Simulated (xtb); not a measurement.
**Calculation of the molecule and its ions of CH$_{7}$N$_{2}$Si$_{2}$ (charge −1)**

CH$_{7}$N$_{2}$Si$_{2}$, charge −1, computed with GFN2-xTB (xtb 6.7.1).

The geometry was optimised with GFN2-xTB.

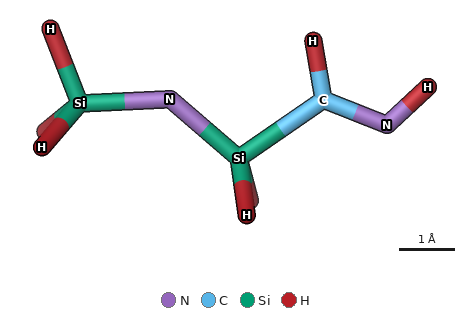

Fig. 1: The structure as given in the input (stick view, seen at a tilt).

### The input (geom.xyz)
```
12

N     -1.24620     2.40469     1.66742
C     -0.61092     1.34665     1.40780
Si    -0.46651     0.60767    -0.34236
N      0.47049    -0.75411    -0.13736
Si     1.07297    -1.96553    -1.11968
H     -1.24092     2.68821     2.65763
H     -0.09264     0.77978     2.20214
H      0.04159     1.72890    -1.18851
H     -1.87760     0.46529    -0.81214
H      0.08610    -2.83390    -1.83440
H      1.86425    -2.90051    -0.27553
H      1.99941    -1.56712    -2.22501
```

### File .CHRG
```
-1
```

### File .UHF
```
0
```

Machine: 1 thread of Intel Xeon @ 2.70GHz, 189 GiB of memory available, shared host.

Command:
```bash
xtb --gfn 2 --vipea --acc 0.001 -P 1 -- geom.xyz > geom.out
```

### Output
```
* xtb version 6.7.1
   ID    Z sym.   atoms
    1    7 N      1, 4
    2    6 C      2
    3   14 Si     3, 5
    4    1 H      6-12

           -------------------------------------------------
          |                Calculation Setup                |
           -------------------------------------------------

          program call               : xtb --gfn 2 --vipea --acc 0.001 -P 1 -- geom.xyz
          coordinate file            : geom.xyz
          omp threads                :                     1

           -------------------------------------------------
          |                 G F N 2 - x T B                 |
           -------------------------------------------------

      * Hamiltonian:
        H0-scaling (s, p, d)           1.850000    2.230000    2.230000
        zeta-weighting                 0.500000
      * Dispersion:
        s8                             2.700000
        a1                             0.520000
        a2                             5.000000
        s9                             5.000000
      * Repulsion:
        kExp                           1.500000    1.000000
        rExp                           1.000000
      * Coulomb:
        alpha                          2.000000
        third order                    shell-resolved
        anisotropic                    true
        a3                             3.000000
        a5                             4.000000
        cn-shift                       1.200000
        cn-exp                         4.000000
        max-rad                        5.000000

          ...................................................
          :                      SETUP                      :
          :.................................................:
          :  # basis functions                  39          :
          :  # atomic orbitals                  37          :
          :  # shells                           19          :
          :  # electrons                        30          :
          :  max. iterations                   250          :
          :  Hamiltonian                  GFN2-xTB          :
          :  restarted?                      false          :
          :  GBSA solvation                  false          :
          :  PC potential                    false          :
          :  electronic temp.          300.0000000     K    :
          :  accuracy                    0.0010000          :
          :  -> integral cutoff          0.5500000E+02      :
          :  -> integral neglect         0.1000000E-10      :
          :  -> SCF convergence          0.1000000E-08 Eh   :
          :  -> wf. convergence          0.1000000E-06 e    :
          :  Broyden damping             0.4000000          :
          :  net charge                         -1          :
          :  unpaired electrons                  0          :
          ...................................................

 iter      E             dE          RMSdq      gap      omega  full diag
   1    -15.2746905 -0.152747E+02  0.665E+00    3.62       0.0  T
   2    -15.3609200 -0.862294E-01  0.489E+00    2.28       1.0  T
   3    -15.3683537 -0.743370E-02  0.336E+00    2.23       1.0  T
   4    -15.3740676 -0.571397E-02  0.188E+00    1.95       1.0  T
   5    -15.3749082 -0.840585E-03  0.100E+00    2.00       1.0  T
   6    -15.3771745 -0.226630E-02  0.326E-01    2.14       1.0  T
   7    -15.3771818 -0.731612E-05  0.176E-01    2.14       1.0  T
   8    -15.3772730 -0.911713E-04  0.666E-02    2.17       1.0  T
   9    -15.3772855 -0.125341E-04  0.352E-02    2.17       1.0  T
  10    -15.3772873 -0.174358E-05  0.196E-02    2.17       1.5  T
  11    -15.3772879 -0.648443E-06  0.839E-03    2.16       3.4  T
  12    -15.3772881 -0.139258E-06  0.271E-03    2.16      10.6  T
  13    -15.3772881 -0.106059E-07  0.655E-04    2.16      44.1  T
  14    -15.3772881 -0.415941E-09  0.321E-04    2.16      90.0  T
  15    -15.3772881 -0.287248E-09  0.688E-05    2.16     419.7  T
  16    -15.3772881 -0.210640E-10  0.813E-06    2.16    3552.1  T
  17    -15.3772881 -0.168754E-12  0.332E-06    2.16    8691.7  T
  18    -15.3772881 -0.710543E-14  0.128E-06    2.16   22606.1  T
  19    -15.3772881  0.888178E-14  0.248E-07    2.16  100000.0  T
  20    -15.3772881  0.000000E+00  0.806E-08    2.16  100000.0  T

   *** convergence criteria satisfied after 20 iterations ***

         #    Occupation            Energy/Eh            Energy/eV
      -------------------------------------------------------------
         1        2.0000           -0.5275314             -14.3549
       ...           ...                  ...                  ...
         9        2.0000           -0.2484042              -6.7594
        10        2.0000           -0.2475291              -6.7356
        11        2.0000           -0.2414247              -6.5695
        12        2.0000           -0.2288346              -6.2269
        13        2.0000           -0.2005730              -5.4579
        14        2.0000           -0.1706256              -4.6430
        15        2.0000           -0.1649241              -4.4878 (HOMO)
        16                         -0.0853783              -2.3233 (LUMO)
        17                          0.0255774               0.6960
        18                          0.0264534               0.7198
        19                          0.0301832               0.8213
        20                          0.0514780               1.4008
       ...                                ...                  ...
        37                          0.9717334              26.4422
      -------------------------------------------------------------
                  HL-Gap            0.0795457 Eh            2.1645 eV
             Fermi-level           -0.1251512 Eh           -3.4055 eV

 SCC (total)                   0 d,  0 h,  0 min,  0.010 sec
 SCC setup                      ...        0 min,  0.000 sec (  1.187%)
 Dispersion                     ...        0 min,  0.000 sec (  0.518%)
 classical contributions        ...        0 min,  0.000 sec (  0.184%)
 integral evaluation            ...        0 min,  0.001 sec ( 12.218%)
 iterations                     ...        0 min,  0.006 sec ( 59.683%)
 molecular gradient             ...        0 min,  0.003 sec ( 24.980%)
 printout                       ...        0 min,  0.000 sec (  1.128%)

         :::::::::::::::::::::::::::::::::::::::::::::::::::::
         ::                     SUMMARY                     ::
         :::::::::::::::::::::::::::::::::::::::::::::::::::::
         :: total energy             -15.205507325158 Eh    ::
         :: gradient norm              0.000051928466 Eh/a0 ::
         :: HOMO-LUMO gap              2.164549681943 eV    ::
         ::.................................................::
         :: SCC energy               -15.377292867293 Eh    ::
         :: -> isotropic ES            0.138883334201 Eh    ::
         :: -> anisotropic ES          0.022649916364 Eh    ::
         :: -> anisotropic XC          0.006958277101 Eh    ::
         :: -> dispersion             -0.010109932019 Eh    ::
         :: repulsion energy           0.171785542135 Eh    ::
         :: add. restraining           0.000000000000 Eh    ::
         :: total charge              -1.000000000000 e     ::
         :::::::::::::::::::::::::::::::::::::::::::::::::::::

           -------------------------------------------------
          |        vertical delta SCC IP calculation        |
           -------------------------------------------------

 iter      E             dE          RMSdq      gap      omega  full diag
   1    -15.0049843 -0.150050E+02  0.305E+00    2.16       0.0  T
   2    -14.9141505  0.908338E-01  0.436E+00    2.97       1.0  T
   3    -15.0879662 -0.173816E+00  0.216E+00    2.86       1.0  T
   4    -15.0250955  0.628707E-01  0.234E+00    2.89       1.0  T
   5    -15.0755207 -0.504252E-01  0.186E+00    2.37       1.0  T
   6    -15.0800682 -0.454750E-02  0.163E+00    2.56       1.0  T
   7    -15.0769033  0.316494E-02  0.153E+00    2.48       1.0  T
   8    -15.0847765 -0.787316E-02  0.112E+00    2.64       1.0  T
   9    -15.0898744 -0.509791E-02  0.904E-01    2.73       1.0  T
  10    -15.0965832 -0.670883E-02  0.593E-01    2.82       1.0  T
  11    -15.0995009 -0.291769E-02  0.613E-02    2.85       1.0  T
  12    -15.0981754  0.132554E-02  0.324E-01    2.86       1.0  T
  13    -15.0994993 -0.132394E-02  0.389E-02    2.84       1.0  T
  14    -15.0994891  0.102147E-04  0.391E-02    2.84       1.0  T
  15    -15.0995110 -0.219096E-04  0.221E-02    2.85       1.3  T
  16    -15.0995164 -0.540425E-05  0.328E-03    2.85       8.8  T
  17    -15.0995164 -0.908607E-11  0.212E-03    2.85      13.6  T
  18    -15.0995164 -0.221451E-07  0.522E-04    2.85      55.3  T
  19    -15.0995164 -0.971578E-09  0.661E-04    2.85      43.7  T
  20    -15.0995164  0.396470E-08  0.539E-04    2.85      53.6  T
  21    -15.0995164 -0.498746E-08  0.111E-04    2.85     259.0  T
  22    -15.0995164 -0.720703E-10  0.741E-05    2.85     389.7  T
  23    -15.0995164 -0.747296E-10  0.283E-05    2.85    1021.0  T
  24    -15.0995164 -0.126281E-10  0.180E-06    2.85   16034.5  T
  25    -15.0995164 -0.142109E-13  0.558E-07    2.85   51733.7  T
  26    -15.0995164  0.994760E-13  0.270E-06    2.85   10708.6  T
  27    -15.0995164 -0.852651E-13  0.316E-07    2.85   91294.8  T
     SCC iter.                  ...        0 min,  0.008 sec
     gradient                   ...        0 min,  0.003 sec
------------------------------------------------------------------------
empirical IP shift (eV):    4.8455
delta SCC IP (eV):    2.7130
------------------------------------------------------------------------
           -------------------------------------------------
          |        vertical delta SCC EA calculation        |
           -------------------------------------------------

 iter      E             dE          RMSdq      gap      omega  full diag
   1    -15.2125240 -0.152125E+02  0.349E+00    2.99       0.0  T
   2    -15.2889047 -0.763807E-01  0.442E+00    0.49       1.0  T
   3    -15.3306814 -0.417767E-01  0.350E+00    1.01       1.0  T
   4    -15.3197668  0.109146E-01  0.345E+00    0.60       1.0  T
   5    -15.3315504 -0.117836E-01  0.121E+00    0.90       1.0  T
   6    -15.3342713 -0.272089E-02  0.571E-01    0.80       1.0  T
   7    -15.3352712 -0.999859E-03  0.266E-01    0.91       1.0  T
   8    -15.3352837 -0.125094E-04  0.990E-02    0.94       1.0  T
   9    -15.3352987 -0.150234E-04  0.401E-02    0.93       1.0  T
  10    -15.3352981  0.648999E-06  0.325E-02    0.93       1.0  T
  11    -15.3353015 -0.341591E-05  0.723E-03    0.93       4.0  T
  12    -15.3353016 -0.918071E-07  0.495E-03    0.93       5.8  T
  13    -15.3353016 -0.855199E-08  0.189E-03    0.93      15.3  T
  14    -15.3353016 -0.128902E-07  0.755E-04    0.93      38.2  T
  15    -15.3353016 -0.926248E-09  0.182E-04    0.93     158.7  T
  16    -15.3353016 -0.607479E-10  0.609E-05    0.93     473.8  T
  17    -15.3353016 -0.138201E-10  0.181E-05    0.93    1596.0  T
  18    -15.3353016 -0.994760E-12  0.386E-06    0.93    7481.3  T
  19    -15.3353016 -0.461853E-13  0.575E-07    0.93   50174.6  T
  20    -15.3353016  0.319744E-13  0.231E-07    0.93  100000.0  T
     SCC iter.                  ...        0 min,  0.006 sec
     gradient                   ...        0 min,  0.003 sec
------------------------------------------------------------------------
empirical EA shift (eV):    4.8455
delta SCC EA (eV):   -5.9880
------------------------------------------------------------------------
           -------------------------------------------------
          |                Property Printout                |
           -------------------------------------------------

    * Orbital Energies and Occupations

         #    Occupation            Energy/Eh            Energy/eV
      -------------------------------------------------------------
         1        2.0000           -0.3470853              -9.4447
       ...           ...                  ...                  ...
         4        2.0000           -0.1608444              -4.3768
         5        2.0000           -0.1397950              -3.8040
         6        2.0000           -0.1278855              -3.4799
         7        2.0000           -0.1083495              -2.9483
         8        2.0000           -0.1081648              -2.9433
         9        2.0000           -0.0721388              -1.9630
        10        2.0000           -0.0613931              -1.6706
        11        2.0000           -0.0384443              -1.0461
        12        2.0000           -0.0177900              -0.4841
        13        2.0000            0.0066482               0.1809
        14        2.0000            0.0134765               0.3667
        15        2.0000            0.0277975               0.7564
        16        1.0000            0.1580510               4.3008 (HOMO)
        17                          0.1921679               5.2292 (LUMO)
        18                          0.1953386               5.3154
        19                          0.1971850               5.3657
        20                          0.2370625               6.4508
        21                          0.2560823               6.9684
        22                          0.2719188               7.3993
        23                          0.3321718               9.0389
        24                          0.3500319               9.5249
        25                          0.4055216              11.0348
        26                          0.4082378              11.1087
        27                          0.4665203              12.6947
       ...                                ...                  ...
        37                          1.1537502              31.3951
      -------------------------------------------------------------
                  HL-Gap            0.0341169 Eh            0.9284 eV
             Fermi-level            0.1340074 Eh            3.6465 eV

     #   Z          covCN         q      C6AA      α(0)
     1   7 N        1.782    -0.540    35.639     8.841
     2   6 C        2.707    -0.084    30.085     8.978
     3  14 Si       3.631     0.346   101.607    19.337
     4   7 N        1.643    -0.543    35.417     8.776
     5  14 Si       3.653     0.374   100.650    19.233
     6   1 H        0.859    -0.023     3.524     2.941
     7   1 H        0.922    -0.164     8.465     4.550
     8   1 H        0.909    -0.263    17.049     6.459
     9   1 H        0.908    -0.263    17.066     6.462
    10   1 H        0.908    -0.282    19.690     6.942
    11   1 H        0.911    -0.275    18.726     6.769
    12   1 H        0.908    -0.282    19.693     6.942

 Mol. C6AA /au·bohr⁶  :       4015.000556
 Mol. C8AA /au·bohr⁸  :     118568.188261
 Mol. α(0) /au        :        106.231416

Wiberg/Mayer (AO) data.
largest (>0.10) Wiberg bond orders for each atom

 ---------------------------------------------------------------------------
     #   Z sym  total        # sym  WBO       # sym  WBO       # sym  WBO
 ---------------------------------------------------------------------------
     1   7 N    2.669 --     2 C    1.581     6 H    0.968
     2   6 C    3.786 --     1 N    1.581     3 Si   1.105     7 H    0.946
     3  14 Si   4.189 --     4 N    1.283     2 C    1.105     8 H    0.821
                             9 H    0.821
     4   7 N    3.142 --     5 Si   1.671     3 Si   1.283
     5  14 Si   4.261 --     4 N    1.671    11 H    0.828    10 H    0.820
                            12 H    0.820
     6   1 H    0.999 --     1 N    0.968
     7   1 H    0.973 --     2 C    0.946
     8   1 H    0.931 --     3 Si   0.821
     9   1 H    0.931 --     3 Si   0.821
    10   1 H    0.917 --     5 Si   0.820
    11   1 H    0.924 --     5 Si   0.828
    12   1 H    0.917 --     5 Si   0.820
 ---------------------------------------------------------------------------

Topologies differ in total number of bonds
Writing topology from bond orders to xtbtopo.mol

molecular dipole:
                 x           y           z       tot (Debye)
 q only:        0.254      -0.483      -0.301
   full:        0.444      -0.845      -0.519       2.761
molecular quadrupole (traceless):
                xx          xy          yy          xz          yz          zz
 q only:       11.368      20.005     -14.665      10.703     -22.006       3.298
  q+dip:        8.569      20.534     -16.781       9.827     -18.560       8.211
   full:        8.736      20.538     -16.646       9.812     -18.685       7.910

           -------------------------------------------------
          | TOTAL ENERGY              -15.163520837570 Eh   |
          | GRADIENT NORM               0.190590228756 Eh/α |
          | HOMO-LUMO GAP               0.928368539380 eV   |
           -------------------------------------------------

------------------------------------------------------------------------
------------------------------------------------------------------------
 total:
 *  cpu-time:     0 d,  0 h,  0 min,  0.041 sec
 * ratio c/w:     1.000 speedup
 SCF:
 *  cpu-time:     0 d,  0 h,  0 min,  0.032 sec
 * ratio c/w:     1.000 speedup
```

### Standard error
```
normal termination of xtb
```

### Results in brief

```json
{"quantity": "outcome", "value": "converged"}
{"quantity": "electrons treated", "value": "30"}
{"quantity": "total energy", "value": "−15.205507 hartree"}
{"quantity": "dispersion energy", "value": "−0.010110 hartree"}
{"quantity": "basis functions", "value": "39"}
{"quantity": "peak memory", "value": "0.072 GiB"}
```
